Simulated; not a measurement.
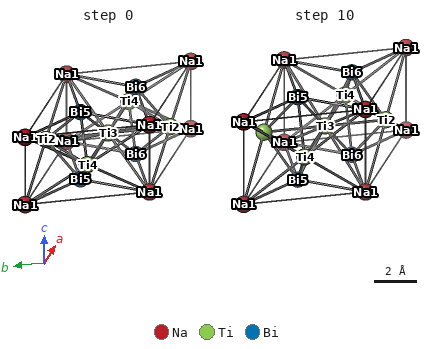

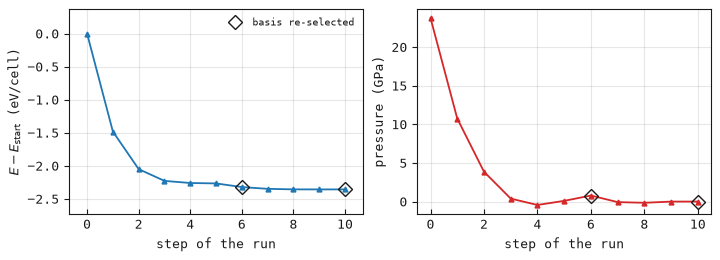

First and last geometry of a relaxation of a crystal of NaTi3Bi2 (built on the ZrCo3B2 type) (coarse preliminary run), with the history of the run. Style: ball-and-stick. Shown: the cell of the calculation, from a free direction.

Case: ZrCo3B2 type (P6/mmm, No. 191).

Computed with DFT PBE, scalar-relativistic, plane waves, PAW.

The input:
```yaml
crystal:
  lattice:
    - [6.1130283564, 0.0, 0.0]
    - [-3.0565141782, 5.2940378507, 0.0]
    - [0.0, 0.0, 3.8252000487]
  atoms:
    - { symbol: Na, position: [0.0, 0.0, 0.0] }
    - { symbol: Ti, position: [0.5, 0.0, 0.5] }
    - { symbol: Ti, position: [0.5, 0.5, 0.5] }
    - { symbol: Ti, position: [0.0, 0.5, 0.5] }
    - { symbol: Bi, position: [0.3333333333, 0.6666666667, 0.0] }
    - { symbol: Bi, position: [0.6666666667, 0.3333333333, 0.0] }
basis:
  ecutwfc: 420
kpoints:
  mp_grid: { grid: [3, 3, 4] }
hamiltonian:
  xc: pbe
scf:
  occupations: { method: gaussian, width: 0.1 }
  lower_state_search: "off"
output:
  forces: true
  stress: true
  eigenvalues: true
relax:
  adjacent_minimum: "off"
  f_tol: 0.04
  max_steps: 70
  cell: { stress_tol: 0.4 }
```

Command:
```bash
dft run input.yaml --threads 1 --pin off --max-ram 2560MiB --backend cpu --events-out ev --progress --plain --runs-dir out
```

Did the run converge, and what did it change?

Answer. It converged. Over 8 accepted moves (10 points after the start) the energy falls by 2.356 eV per cell of the calculation. All forces vanish by symmetry, so only the cell relaxes. Pressure: 23.76 GPa at the start and 0.01 GPa at the end. At 2 points the geometry stayed and the basis and grid were re-selected for the new cell (energy shift of 54.8 meV per cell of the calculation at most each time). No atom moves by more than 0.005 Å relative to the cell. Cell: a = b 6.113 → 5.987 Å (−2.1 %), c 3.825 → 4.688 Å (+22.6 %). Volume +17.6 %. Near-neighbour distances that change, for instance: Ti2–Bi5 2.602 → 2.913 Å, Na1–Ti2 3.606 → 3.802 Å, Na1–Bi5 3.529 → 3.457 Å, Ti2–Ti3 3.057 → 2.994 Å. The space group stays P6/mmm (No. 191).

Limits of the set-up: the k-point mesh may be coarse for a cell with partly filled bands.

Timing: the PBE cell relaxation behind this (6 atoms in its input) needed 44 s of wall time on one thread of Arm Neoverse V2, with a peak memory of 0.43 GiB. The host was shared, so the time is rough. The program was a development build.
